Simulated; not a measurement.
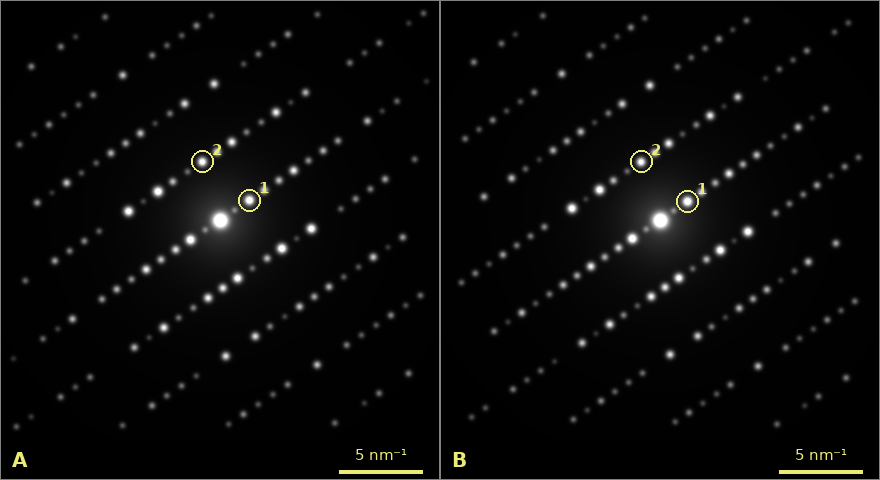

Kinematic electron diffraction patterns (200 kV, B = 0.5 Å², same scale) along [100] of the run's own cell, for the start and the end of one relaxation of Se3O2 with DFT PBE, scalar-relativistic, plane waves, PAW. k mesh 12×12×4. The start is a generated model structure, and the relaxation ends in the nearest stationary point of its symmetry, not necessarily the ground state. Spot 1 is 0 0 -2 and spot 2 is 0 1 -1 in both.

Start structure:

```yaml
crystal:
  lattice:
    - [3.26859, 0.00000, 0.00000]
    - [-1.63429, 2.83068, 0.00000]
    - [0.00000, 0.00000, 9.26465]
  atoms:
    - { symbol: Se, position: [0.00000, 0.00000, 0.00000] }
    - { symbol: Se, position: [0.33333, 0.66667, 0.59653] }
    - { symbol: Se, position: [0.66667, 0.33333, 0.40347] }
    - { symbol: O, position: [0.33333, 0.66667, 0.11052] }
    - { symbol: O, position: [0.66667, 0.33333, 0.88948] }
```

Which pattern belongs to the start structure, and which to the relaxed one?

A is the start: its cell gives d(1) = 4.632 Å, d(2) = 2.707 Å and an angle of 73.0°. B is the relaxed structure, with d(1) = 4.945 Å (+6.8 %), d(2) = 2.697 Å (-0.4 %) and 74.2°.

Summarise the relaxation behind the change.

The volume changed by +4.7 % to 17.96 Å³ an atom; with the mean shift removed, the atoms moved by up to 0.06 Å relative to the cell; the space group stayed P-3m1 (No. 164); the free energy fell by 3.9 meV an atom. Relaxed cell: a = 3.238 Å, b = 3.238 Å, c = 9.890 Å, α = 90.00°, β = 90.00°, γ = 120.00°.

Run time: the PBE cell relaxation behind this (5 atoms in its input) took 2.3 min of wall time on one thread of Intel Xeon 6975P-C (Granite Rapids), with a peak memory of 0.5 GiB. Command: `dft run input.yaml --threads 1 --pin off --max-ram 2560MiB --backend cpu --events-out ev --progress --plain --runs-dir out`. The host was shared, and the program was a development build.
